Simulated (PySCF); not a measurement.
Excited-state calculation, with input and output: C3H10ClGaS

The run: excited-state calculation of C3H10ClGaS. Method and program: TDDFT PBE0/def2-SVPD, vertical, gas phase, core orbitals frozen in the response (PySCF 2.14.0).

The geometry comes from this level: GFN2-xTB.

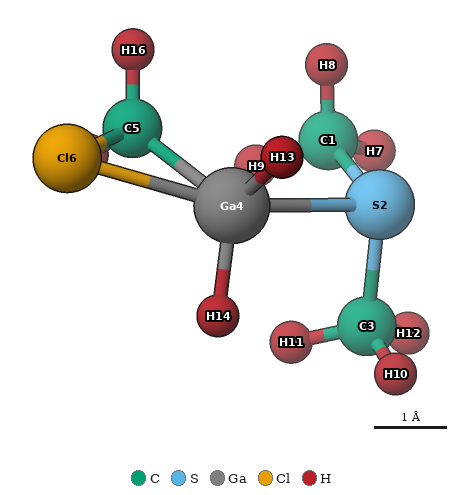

Figure 1. The structure (ball-and-stick view, seen at a tilt; atoms are numbered from 1 in the order of the input). Sticks mark near contacts. Bond lengths as drawn: Cl–Ga 2.44 Å, C–Cl 1.83 Å, C–Ga 2.01 Å, C–H 1.09 Å, C–S 1.81 Å, Ga–H 1.54 to 1.55 Å and Ga–S 2.60 Å.

**The input**
```
{"job": {"kind": "uv", "xc": "PBE0", "basis": "def2-SVPD", "nstates": 6, "ntriplets": 2}, "charge": 0, "multiplicity": 1}
C     -1.044565     1.540087     0.035106
S     -1.329504    -0.034006    -0.822070
C     -1.954339    -1.001739     0.577184
Ga     1.097057    -0.973348    -0.821822
C      2.185593     0.503781     0.005249
Cl     3.482101    -0.742058    -0.342192
H     -2.001535     1.933062     0.365864
H     -0.591265     2.218049    -0.682169
H     -0.372076     1.387774     0.877235
H     -2.173744    -1.996773     0.200448
H     -1.195808    -1.059245     1.357218
H     -2.860989    -0.533570     0.948783
H      1.210429    -1.168958    -2.342254
H      0.788845    -2.179153     0.094908
H      2.263675     0.712856     1.074346
H      2.488528     1.402185    -0.537244
```

The first line tells a small driver script what to run in PySCF; the rest is the geometry in Å.

Hardware: 1 CPU thread, shared host.

Launch command:
```bash
OMP_NUM_THREADS=1 python <driver script> task.json out
```

**What the program printed**
```
coarse grid: 60312 points
cycle   1  E = -2902.2433142504  dE = -2.387e-01  |g| = 4.807e-01  |ddm| = 4.829e+00
cycle   2  E = -2902.2436528346  dE = -3.386e-04  |g| = 5.443e-01  |ddm| = 1.060e+00
cycle   3  E = -2902.2782971094  dE = -3.464e-02  |g| = 4.233e-02  |ddm| = 5.797e-01
cycle   4  E = -2902.2786654777  dE = -3.684e-04  |g| = 1.353e-02  |ddm| = 9.660e-02
cycle   5  E = -2902.2787199149  dE = -5.444e-05  |g| = 2.939e-03  |ddm| = 3.020e-02
cycle   6  E = -2902.2787220416  dE = -2.127e-06  |g| = 1.150e-03  |ddm| = 6.598e-03
final grid: 124128 points
cycle   7  E = -2902.2786593605  dE =  3.218e-07  |g| = 1.709e-03  |ddm| = 7.524e-03
cycle   8  E = -2902.2786582339  dE =  1.127e-06  |g| = 2.638e-03  |ddm| = 5.399e-03
cycle   9  E = -2902.2786601587  dE = -1.925e-06  |g| = 8.855e-05  |ddm| = 3.306e-03
cycle  10  E = -2902.2786601607  dE = -2.069e-09  |g| = 1.386e-05  |ddm| = 1.578e-04
cycle  11  E = -2902.2786601608  dE = -5.684e-11  |g| = 5.308e-06  |ddm| = 3.137e-05
```

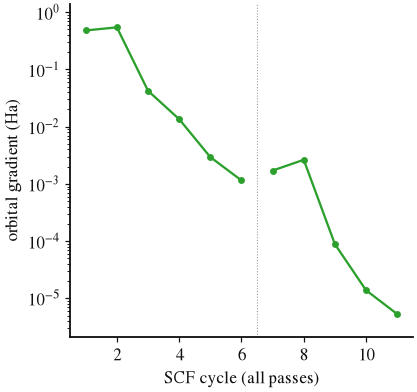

Figure 2. Convergence of the self-consistent field: orbital gradient against the SCF cycle. The dotted line marks the change from a coarse to the final integration grid. The first 6 cycles use a coarse grid, the final grid takes over at cycle 7, and the field converges after 11 cycles in all.

```
converged SCF energy = -2902.2786601608

Static polarisability (au): isotropic 105.475, principal 89.611 101.517 125.297

Singlet excitations
state   eV       nm        f      main configurations
  1   5.6137    220.9   0.01485   H->L 0.89
  2   5.9737    207.6   0.04505   H->L+1 0.60, H->L+2 0.16, H-2->L 0.11
  3   6.3691    194.7   0.00199   H-1->L 0.93
  4   6.3912    194.0   0.00829   H->L+2 0.34, H->L+1 0.30, H-2->L 0.17
  5   6.5138    190.3   0.01244   H-2->L 0.36, H->L+2 0.28, H->L+3 0.21
  6   6.6912    185.3   0.02910   H->L+3 0.70, H-2->L 0.17

Triplet excitations (Tamm-Dancoff, eV): 5.1448 5.3835
```

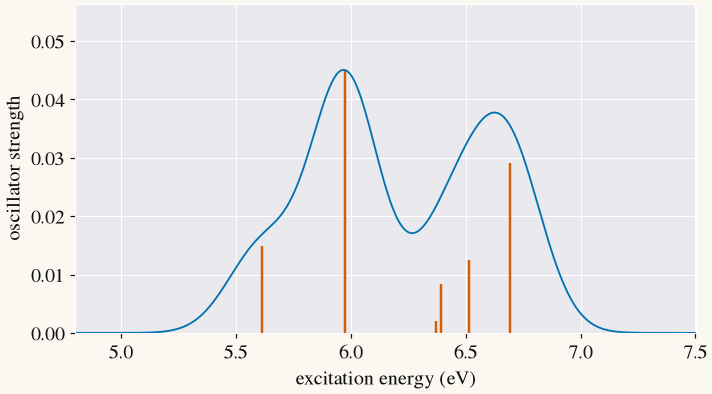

Figure 3. Computed excitations as sticks (degenerate states added up, dark ones marked on the axis), with a Gaussian envelope of 0.35 eV full width at half maximum, scaled to the tallest. Of the 6 states the lowest lies at 5.61 eV (f = 0.015); the strongest line is at 5.97 eV, or 208 nm (f = 0.045).

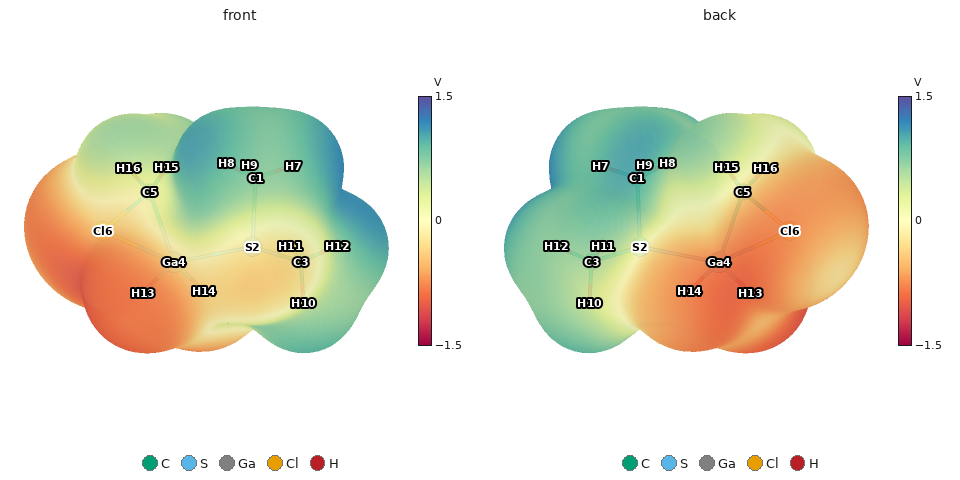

Figure 4. The electrostatic potential painted on the density surface at 0.001 e/bohr³, seen at a tilt and from behind; red is negative and blue positive. Its dipole moment is 5.10 D.

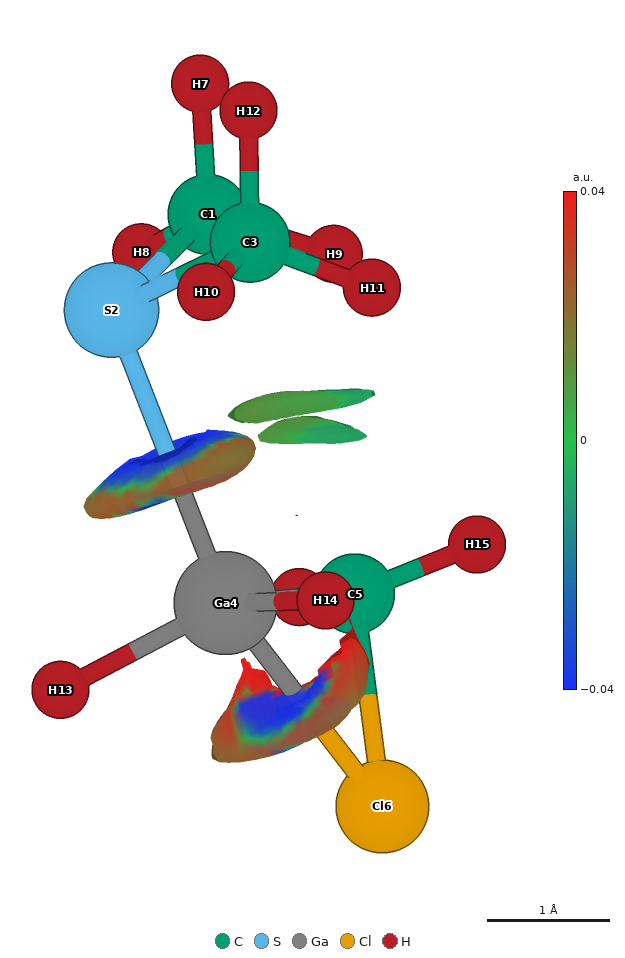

Figure 5. Non-covalent interaction (NCI) plot: the surface where the reduced density gradient is 0.5, for densities under 0.05 a.u., coloured by sign(λ₂)ρ; seen at an oblique angle.

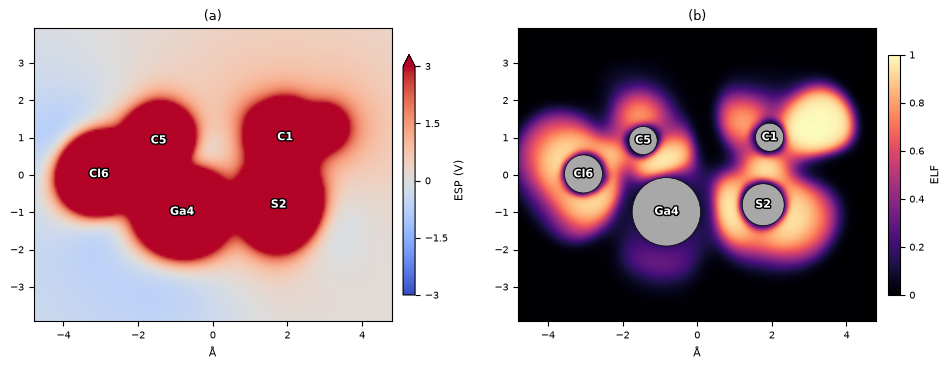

Figure 6. (a) molecular electrostatic potential; (b) ELF on the plane of atoms C1, S2 and Ga4. Grey discs, where drawn, cover atomic cores. C–S (1.81 Å): the ELF peaks at about 0.95 between the atoms (localised, shared-pair bonding). C–Cl (1.83 Å): the ELF peaks at about 0.85 between the atoms, which marks localised, shared-pair bonding. C–Ga (2.01 Å): the ELF peaks at about 0.90 in the valence shell of C, 0.7 Å from its nucleus, and is about 0.50 at the midpoint. Ga–S (2.60 Å): the ELF peaks at about 0.95 in the valence shell of S, 0.9 Å from its nucleus, and is about 0.55 at the midpoint.

**Results in brief**

```json
{"quantity": "outcome", "value": "converged"}
{"quantity": "total energy", "value": "−2902.278660 hartree"}
{"quantity": "HOMO", "value": "−7.04 eV"}
{"quantity": "LUMO", "value": "−0.18 eV"}
{"quantity": "dipole moment", "value": "5.10 D"}
{"quantity": "mean polarisability", "value": "105.48 a.u."}
{"quantity": "lowest singlet excitation", "value": "5.61 eV"}
{"quantity": "wall time", "value": "65 s"}
{"quantity": "peak memory", "value": "0.89 GiB"}
```

Spin–orbit coupling is left out, which matters for the heavy atoms.

Hardware: one thread of Intel Xeon Platinum 8488C. The machine was shared with other jobs.
